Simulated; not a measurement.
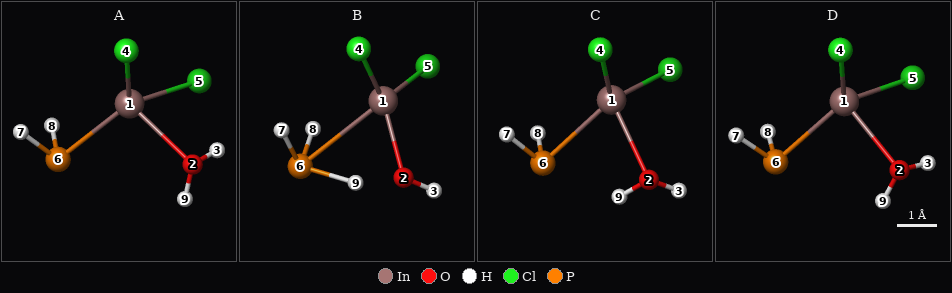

4 geometries from a converged minimum-energy path of InPH₄OCl₂, made up at the start of InHOCl$_{2}$ and PH3, shuffled. Style: ball-and-stick. Shown at a tilt.

These are results of RKS PBE-D4/def2-SVP, not measurements. Set-up: 5 movable images; climbing image; force threshold 0.03 eV/Å; iteration limit 60; starting path through a guess of the saddle point.

Q: Which frame is the top of the path?

A: B. In order along the path, whose images run from 0 to 6: B (image 1, +30.4 kJ/mol), C (image 3, −79.9 kJ/mol), D (image 5, −100.8 kJ/mol), A (image 6, −103.7 kJ/mol). Breaking: P6–H9 (1.45 → 1.62 at the top → 3.67 Å). Forming: In1–P6 (3.23 → 2.88 at the top → 2.52 Å), O2–H9 (2.54 → 1.44 at the top → 0.98 Å).

Wall time of the runs: PBE-D4/def2-SVP vibrational analysis, 46 s; PBE-D4/def2-SVP path search (9 atoms), 1.9 min. They ran on 4 threads of Arm Neoverse V1. This isn't a like-for-like benchmark. The hosts were shared with other jobs. The program was a development build.
